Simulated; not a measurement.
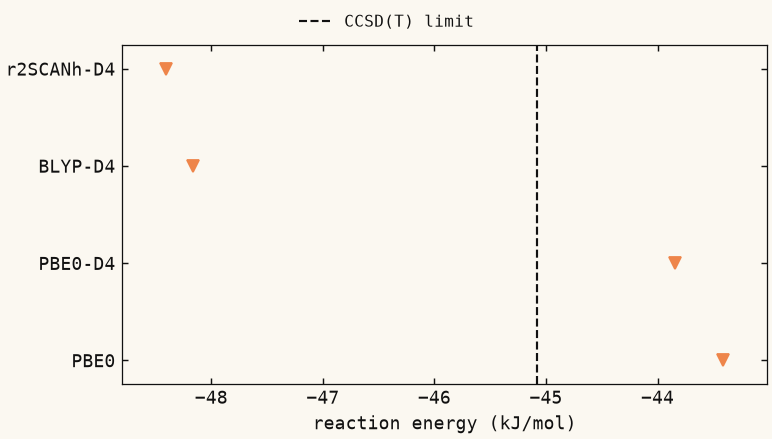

Electronic reaction energy of C₂H₆BBrO₂ (COB(Br)OC) + CH₄O (CO) → C₃H₉BO₃ (COB(OC)OC) + HBr (Br) (SMILES in brackets) at several levels (functionals in def2-TZVPP unless a basis is named), isolated molecules at PBE0-D4 triple-zeta geometries, minima by their frequencies, no zero-point or thermal terms. The line is frozen-core CCSD(T) at the basis limit (MP2 extrapolated from triple and quadruple zeta, plus CCSD(T) less MP2 in a smaller set). No dispersion term is added to PBE0. The limit lies 4.2 kJ/mol from CCSD(T)/def2-TZVPP, so the line itself is uncertain by a part of that.

Question: Which level comes closest to the line (CCSD(T) limit), and which misses most?

Answer: Closest PBE0-D4 (−43.8 kJ/mol), against −45.1 kJ/mol; farthest r2SCANh-D4 (−48.4 kJ/mol).

Question: Give the values.

Answer:
| level | kJ/mol | less CCSD(T) limit |
| --- | --- | --- |
| r2SCANh-D4 | −48.4 | −3.3 |
| BLYP-D4 | −48.2 | −3.1 |
| PBE0-D4 | −43.8 | 1.2 |
| PBE0 | −43.4 | 1.7 |
| CCSD(T) limit | −45.1 | 0.0 |

Caveats: no scalar relativity up to krypton; outer-core shells are correlated without core-valence functions, which makes the correlated values less sure; one conformer of each flexible molecule.
